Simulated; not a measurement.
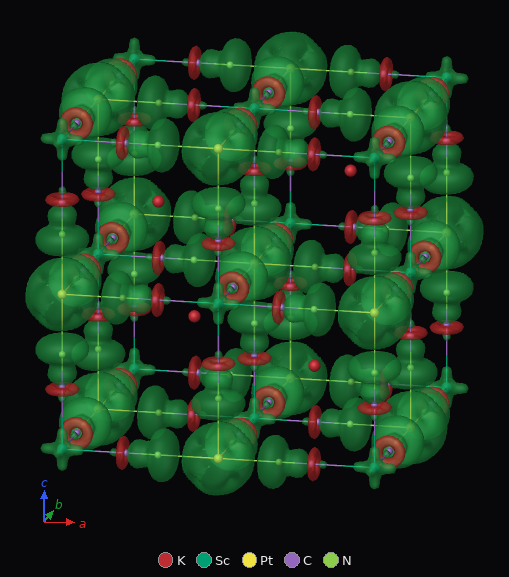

KScPtC6N6. Isosurfaces of the spin density at +0.008 (green) and −0.008 e/Å³ (red), seen slightly off an axis. Sticks mark near contacts.

Space group F-43m; a structure generated by program, which may or may not match a known phase; spin-polarised.

These are results of DFT PBE, scalar-relativistic, plane waves, PAW, not measurements.

Question: Which atoms carry the moments, and with what signs?

Answer: The largest spin moments sit on Pt: +1.2 μB (×4) in one cell of 60 atoms, with smaller moments on other sites: N (up to +0.05 μB): parallel main moments, as they must be, since the calculation's own cell holds one magnetic site. The cell of the calculation (15 atoms) carries 2.0 μB of net spin moment.

Run time: the PBE cell relaxation behind this (15 atoms in its input) needed 12 min of wall time on one thread of Intel Xeon at 2.5 GHz (Skylake/Cascade Lake), with a peak memory of 0.98 GiB. The host was shared with other jobs. The program was a development build.
